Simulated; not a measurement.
# YAl2N3: further runs on a relaxed guess

The task, for YAl2N3: compute bands, density of states and charges.

Program: an electronic-structure code. Level of theory: DFT PBE, scalar-relativistic, plane waves, PAW. These are calculated values, not measurements.

2 further runs of the same task are left out: 1 that didn't finish, 1 set aside as unsound or not needed.

### 1 Starting point

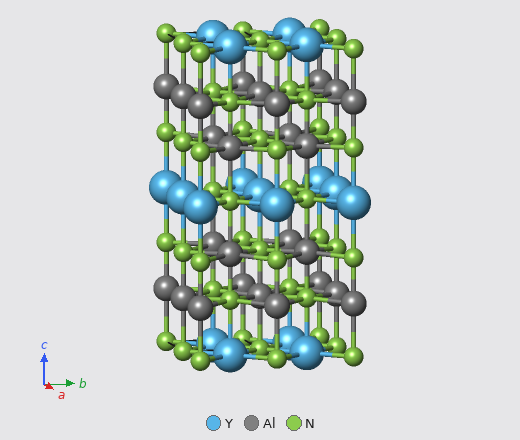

The starting structure, seen slightly off an axis (yttrium blue, aluminium grey, nitrogen green). 2×2×1 cells are drawn. Atoms on the faces are drawn again on the opposite ones. The cell drawn here is the conventional one.

As a file:

```
CELL_PARAMETERS angstrom
-1.61335 1.61335 6.38466
1.61335 -1.61335 6.38466
1.61335 1.61335 -6.38466
ATOMIC_POSITIONS crystal
Y 0.50000 0.50000 0.00000
Al 0.82772 0.82772 0.00000
Al 0.17228 0.17228 0.00000
N 0.67863 0.67863 0.00000
N 0.00000 0.00000 0.00000
N 0.32137 0.32137 0.00000
```

The cell was relaxed beforehand at this level, from a generated guess; it is a trial structure. At a tolerance of 0.02 Å it has space group I4/mmm (No. 139); it has 11.08 Å³/atom, an uncorrected energy of -1.03 eV/atom over the elements.

### 2 Bands, states and charges

The input, input.yaml:

```yaml
crystal:
  lattice:
    - [-1.6133458068, 1.6133458068, 6.3846559437]
    - [1.6133458068, -1.6133458068, 6.3846559437]
    - [1.6133458068, 1.6133458068, -6.3846559437]
  atoms:
    - { symbol: "Y", position: [0.5, 0.5, 0.0] }
    - { symbol: Al, position: [0.8277218477, 0.8277218477, 0.0] }
    - { symbol: Al, position: [0.1722781523, 0.1722781523, 0.0] }
    - { symbol: "N", position: [0.6786304168, 0.6786304168, 0.0] }
    - { symbol: "N", position: [0.0, 0.0, 0.0] }
    - { symbol: "N", position: [0.3213695832, 0.3213695832, 0.0] }
basis:
  ecutwfc: 420
kpoints:
  mp_grid: { grid: [12, 12, 12] }
  band_path:
    path:
      - [[0.0, 0.0, 0.0], [0.0, 0.0, 0.5], [0.25, 0.25, 0.25], [0.0, 0.5, 0.0], [0.0, 0.0, 0.0], [0.5, 0.5, -0.5], [0.2659632, 0.7340368, -0.2659632]]
      - [[-0.2659632, 0.2659632, 0.2659632], [0.0, 0.0, 0.0]]
      - [[0.0, 0.0, 0.5], [-0.0319264, 0.0319264, 0.5]]
      - [[0.5, 0.5, -0.0319264], [0.5, 0.5, -0.5]]
    npoints: 14
hamiltonian:
  xc: pbe
scf:
  occupations: { method: gaussian, width: 0.02 }
  n_extra_bands: 15
output:
  forces: true
  stress: true
  eigenvalues: true
  populations: true
  dos: { projected: true, de: 0.02, nscf_kmesh: { grid: [18, 18, 18] } }
  bader: true
```

Run with:

```console
> dft run input.yaml --threads 1 --pin off --max-ram 2560MiB --backend cpu --events-out ev --progress --plain --runs-dir out
```

The program printed:

```text
Warning: RAYON_NUM_THREADS=1 ignored (pool sized by the plan → 1); use --threads N
basis.fft_grid_basis auto: the FFT boxes are laid along the combinations [[1, 0, 1], [0, 1, 1], [0, 0, 1]] of the cell's own vectors, 3.227, 3.227 and 6.780 Å long. The dense box has 24×24×48 points. Along the cell's own vectors, as sized, it would have 48×48×48, 4.00 times as many. Of the 16 symmetry operations that the crystal satisfies within crystal.symmetry.tolerance (time reversal apart; of a slab, those that keep its plane) the dense box along the cell's own vectors carries 16, and the one as laid loses 12 of those. basis.fft_grid_basis: typed keeps the cell's own vectors: state it where this run's energies or levels are differenced outside the engine with another run's, or held beside a run that keeps those vectors.
scf.n_extra_bands = 15 over 16 filled bands (N_el = 32.0): the run solves 31 bands
Engine: dft, x86_64-unknown-linux-gnu
Pseudopotentials: kind: paw
Pseudopotential: Y, paw, valence charge 11, recommended cutoff 420 eV (normal), Y.paw
Pseudopotential: Al, paw, valence charge 3, recommended cutoff 420 eV (normal), Al.paw
Pseudopotential: N, paw, valence charge 5, recommended cutoff 420 eV (normal), N.paw
Functional definition: PBE
  parameter kappa = 0.804
  parameter beta = 0.06672455060314922
  exchange = pbe_x(kappa = kappa, mu = beta*pi^2/3)
  correlation = pbe_c(beta = beta)
Crystal: 6 atoms, lattice volume = 66.474 Å³
Basis set: ecut = 420 eV, 1313 PW (Γ), FFT grids on a1+a3, a2+a3, a3, exchange–correlation on 48×48×96 points (8 copies of the dense FFT grid, shifted against one another)
Bands: 31, of which v1, the nominal top of the filled ones, is band 16 counted from 1 (15 counted from 0)
Symmetry: 16 space group operations
Space group: I4/mmm (ITA 139), of the structure as read, at distance tolerance 4.1e-5 Å
k-points: 163 of 1728
Non-local potential: Y, projectors of the file, l = 0: 3, l = 1: 2, l = 2: 2, l = 3: 1
Non-local potential: Al, projectors of the file, l = 0: 2, l = 1: 2, l = 2: 1
Non-local potential: N, projectors of the file, l = 0: 2, l = 1: 2, l = 2: 1
PAW form: soft (Blöchl's): semilocal exchange-correlation on the pseudo side does not see the compensation charge
PAW one-centre angular grid: Y, 590 points (default); XC on 64 Gauss nodes
PAW one-centre angular grid: Al, 110 points (default); XC on 64 Gauss nodes
PAW one-centre angular grid: N, 110 points (default); XC on 64 Gauss nodes
Initial density: superposition of atomic densities (neutral atoms: chi_scale 0, normalization atom), corrected by the library's trained network
Initial wavefunctions: pseudopotential atomic-orbital guess
Functional: x = pbe(κ = 0.804, μ = 0.2195149727645171), c = pbe(β = 0.06672455060314922)
SCF iter   1: F=—  HF=-6081.883533 eV  |F-HF|=—  |Δ(HF+E_count)|=         —  Δρ=2.19e-3  dr2=4.08e-3  ethr=1.77e-3  ⟨swp⟩=5.9  Hψ=25455  notcnv=0  defer=15
preconditioner: auto → none  [insulator: Δε(μ)=0.915 eV  Ē_g=16.949 eV  σ=0.020 eV  W_gap=1.00  n_scr=12 (ndim 8)  ℏωp=24.9 eV  f_vac=0.000  D(μ)=0.00/eV (n_scr^D=0)  ε∞_Penn≈3.2]
SCF iter   2: F=—  HF=-6081.881779 eV  |F-HF|=—  |Δ(HF+E_count)|=   1.75e-3  Δρ=9.38e-4  dr2=4.66e-4  ethr=1.28e-5  ⟨swp⟩=2.5  Hψ=9345  notcnv=0  defer=1261
SCF iter   3: F=—  HF=-6081.881764 eV  |F-HF|=—  |Δ(HF+E_count)|=   1.52e-5  Δρ=2.45e-4  dr2=2.97e-5  ethr=1.46e-6  ⟨swp⟩=2.0  Hψ=5870  notcnv=0  defer=1261
SCF iter   4: F=—  HF=-6081.881752 eV  |F-HF|=—  |Δ(HF+E_count)|=   1.20e-5  Δρ=7.77e-5  dr2=1.80e-6  ethr=9.27e-8  ⟨swp⟩=2.0  Hψ=4849  notcnv=0  defer=1261
iter 5 did not close the SCF: its close was put off for the readings that it lacked (scf_convergence_deferred on its scf_iter line)
SCF iter   5: F=-6081.881753 eV  HF=-6081.881753 eV  |F-HF|=1.90e-8  |Δ(HF+E_count)|=   1.12e-6  Δρ=8.08e-6  dr2=3.79e-8  ethr=5.61e-9  ⟨swp⟩=2.1  Hψ=5827  notcnv=0  defer=1261
SCF iter   6: F=-6081.881753 eV  HF=-6081.881753 eV  |F-HF|=1.16e-10  |Δ(HF+E_count)|=   2.96e-9  Δρ=1.24e-6  dr2=7.65e-10  ethr=1.18e-10  ⟨swp⟩=6.2  Hψ=25693  notcnv=0
SCF 1 converged in 6 iterations: F = -6081.881753 eV  dr2 = 7.65e-10
NSCF: frozen V_eff on 130 k-points
NSCF: frozen V_eff on 480 k-points
SCF converged after 6 iterations
Free energy (F): -6081.881753 eV
Harris-Foulkes:  -6081.881753 eV  (|F-HF|=1.16e-10)
Internal energy: -6081.881753 eV  (E = F + TS)
E sigma→0 (E₀):  -6081.881753 eV
Fermi energy:    11.251718 eV
--- Per-component energies (eV) ---
  E_band       = 10.234460
  E_kinetic    = 755.179808
  E_local      = -1167.398174  (includes V_loc(G=0)·N_el)
  E_nonlocal   = 203.190657
  E_hartree    = 415.398079
  E_xc         = -439.410307
  E_vxc        = -494.856743  (∫ρ·V_xc dr)
  E_paw        = -4140.626904  (= ΣΔE_a)
  E_vpaw       = -116.677841  (= ΣTr[D̂ρ^β])
  E_aug_tail   = 0.000289  (compensation charges beyond the density's cutoff)
  E_ewald      = -1708.215200
  E_smearing   = -0.000000  (= −TS)
  E_closure    = -0.000000  (closes the sum)
  Σ components = -6081.881753   (vs F -6081.881753, Δ=0.00e0)
--- Forces (eV/Å), atoms counted from 1 ---
  atom   1  Y     -0.00000000    -0.00000000     0.00000000
  atom   2  Al    -0.00000000     0.00000000    -0.00628042
  atom   3  Al     0.00000000     0.00000000     0.00628042
  atom   4  N      0.00000000     0.00000000     0.00338094
  atom   5  N     -0.00000000     0.00000000     0.00000000
  atom   6  N     -0.00000000     0.00000000    -0.00338094
  max |Σ_I F_I| component: 1.73e-18 eV/Å
--- Stress (GPa, compression-positive) ---
        0.032818      -0.000000       0.000000
       -0.000000       0.032818      -0.000000
        0.000000      -0.000000       0.008695
  P = ⅓ Tr σ = 0.0248 GPa (0.248 kbar)
--- Band table (eV; the first three rows and the last of 163) ---
  k-point 0: bands = ["-29.3422", "-9.8995", "-9.1992", "-9.1992", "-4.6157", "-2.6584", "-1.7437", "6.0809", "6.2071", "8.1284", "8.1284", "9.8264", "9.8721", "9.8721", "10.7826", "10.7826", "11.7746", "12.6447", "15.7557", "16.1564", "16.4270", "16.4270", "17.5556", "18.4512", "20.5425", "20.7061", "22.1640", "22.4145", "22.4145", "23.1882", "23.2464"]
  k-point 1: bands = ["-29.3289", "-9.8774", "-9.3337", "-9.2584", "-4.4736", "-2.4178", "-1.7232", "5.6750", "6.2436", "7.7882", "8.5089", "9.3465", "9.5089", "9.7937", "9.8065", "10.5852", "12.5765", "13.4618", "15.9007", "15.9699", "16.7885", "16.8241", "18.0299", "19.1050", "20.0886", "20.3892", "21.4193", "21.8293", "22.8778", "23.1246", "23.4084"]
  k-point 2: bands = ["-29.2927", "-9.8186", "-9.6219", "-9.4171", "-4.0887", "-1.9209", "-1.6811", "5.1051", "6.2871", "7.0211", "8.2703", "8.6102", "8.7628", "8.9389", "9.9994", "10.3220", "14.1562", "14.6479", "15.1806", "16.3862", "17.3713", "18.1494", "18.4271", "18.7072", "19.4912", "20.2624", "20.6312", "21.5732", "23.0646", "23.7942", "23.8149"]
  k-point 162: bands = ["-29.3421", "-9.9275", "-9.1992", "-9.1992", "-4.0884", "-3.1265", "-1.9991", "6.2680", "7.4848", "8.1629", "8.2559", "8.2559", "9.8401", "9.8401", "10.5046", "10.5046", "11.7206", "13.9496", "14.8756", "16.9065", "16.9065", "16.9284", "17.5621", "18.4909", "18.7712", "19.0809", "22.3541", "23.1485", "23.1485", "23.4865", "23.4865"]
--- Löwdin populations: 6 sites ---
  site symbol       q [e]
     0      Y     10.2342
     1     Al      2.0214
     2     Al      2.0214
     3      N      5.8849
     4      N      5.7612
     5      N      5.8849
  spilling = 0.006004 (of n_electrons = 32.000000)
--- Bader charges: 6 sites ---
  site symbol  charge [e]  shift [e]
     0      Y      1.9224     0.0002
     1     Al      2.3639     0.0007
     2     Al      2.3640     0.0007
     3      N     -2.2918     0.0006
     4      N     -2.0666     0.0005
     5      N     -2.2919     0.0006
  estimated error of the sums over rays = 8.0e-4 e
```

It took 2.1 min on 1 thread of AMD EPYC 7R43 (Zen 3), shared host; peak memory 0.82 GiB.

Per atom:

| atom | Löwdin electrons | Bader charge (e) | Bader volume (Å³) |
| --- | --- | --- | --- |
| Y1 | 10.23 | +1.92 | 11.3 |
| Al2 | 2.02 | +2.36 | 4.6 |
| Al3 | 2.02 | +2.36 | 4.6 |
| N4 | 5.88 | -2.29 | 15.9 |
| N5 | 5.76 | -2.07 | 14.2 |
| N6 | 5.88 | -2.29 | 15.9 |

The Löwdin counts miss 0.19 of the 32 electrons, which the atomic orbitals do not span, so they are no charges.

bands.tsv at the labelled points (eV, zero at the valence-band top; the bands nearest the gap):

```
point  band 13  band 14  band 15  band 16  band 17  band 18  band 19  band 20
    Γ    -0.91    -0.91     0.00     0.00     0.99     1.86     4.97     5.37
    X    -3.13    -1.97    -0.77    -0.43     2.21     2.87     3.68     5.24
    P    -2.88    -2.28    -0.64    -0.64     2.92     2.92     3.11     4.93
    N    -1.51    -1.50    -1.34    -1.16     4.06     5.05     5.75     6.31
    Γ    -0.91    -0.91     0.00     0.00     0.99     1.86     4.97     5.37
    M    -0.94    -0.94    -0.28    -0.28     0.94     3.17     4.09     6.12
    S    -2.21    -1.26    -1.25    -0.98     4.26     4.31     6.23     6.37
   S0    -2.21    -1.26    -1.25    -0.98     4.26     4.31     6.23     6.37
    Γ    -0.91    -0.91     0.00     0.00     0.99     1.86     4.97     5.37
    X    -3.13    -1.97    -0.77    -0.43     2.21     2.87     3.68     5.24
    R    -2.89    -2.01    -0.78    -0.53     2.31     2.94     3.70     5.25
    G    -2.89    -2.01    -0.78    -0.53     2.31     2.94     3.70     5.25
    M    -0.94    -0.94    -0.28    -0.28     0.94     3.17     4.09     6.12
```

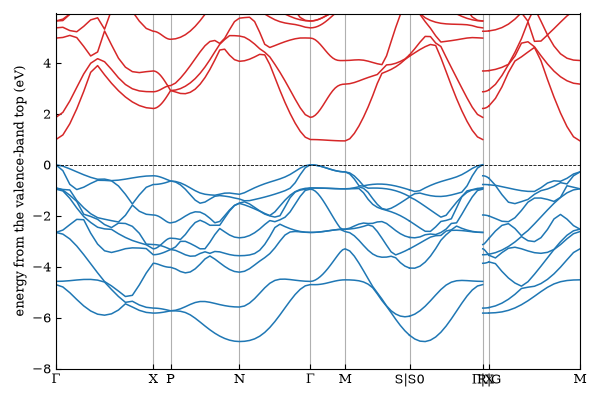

Bands along the path; filled bands blue, empty bands red. Deeper bands lie below the window drawn.

States per cell in windows of 1 eV, from dos.tsv and pdos.tsv (zero at the valence-band top):

```
from  to  total  Y 4d  Al 3s  Al 3p  N 2s  N 2p
  -6  -5   2.05  0.14   0.31   0.30  0.11  1.16
  -5  -4   1.68  0.10   0.17   0.24  0.08  1.03
  -4  -3   3.08  0.29   0.08   0.46  0.10  2.02
  -3  -2   3.94  0.47   0.07   0.40  0.06  2.82
  -2  -1   4.15  0.27   0.04   0.21  0.06  3.42
  -1   0   2.16  0.10   0.01   0.05  0.01  1.91
   0   1   0.00  0.00   0.00   0.00  0.00  0.00
   1   2   0.12  0.10   0.00   0.00  0.00  0.01
   2   3   0.48  0.28   0.06   0.01  0.03  0.06
   3   4   1.79  0.71   0.38   0.17  0.14  0.28
   4   5   3.03  0.87   0.57   0.61  0.31  0.50
   5   6   1.90  0.75   0.28   0.22  0.09  0.40
```

A further 15 or so states lie below the table's range.

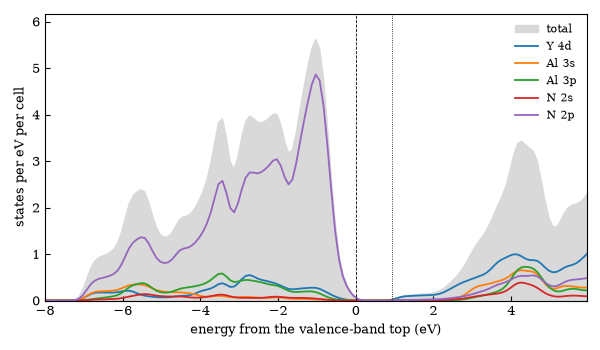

Total and projected density of states, smoothed over about 0.40 eV. The dotted line marks the lowest empty level found on the path.

### 3 What came out

```
     quantity                                  value
          gap          0.94 eV, indirect on the path
Bader charges  Y +1.92, Al +2.36, N -2.29 to -2.07 e
```

In words: The gap is 0.94 eV, with the valence top at Γ and the conduction bottom at M on the path. Of the projected weight, the top eV of the valence band is N 2p (90 %), and the lowest eV of the conduction band Y 4d (88 %). Bader charges of up to 2.4 e point to largely ionic bonding.
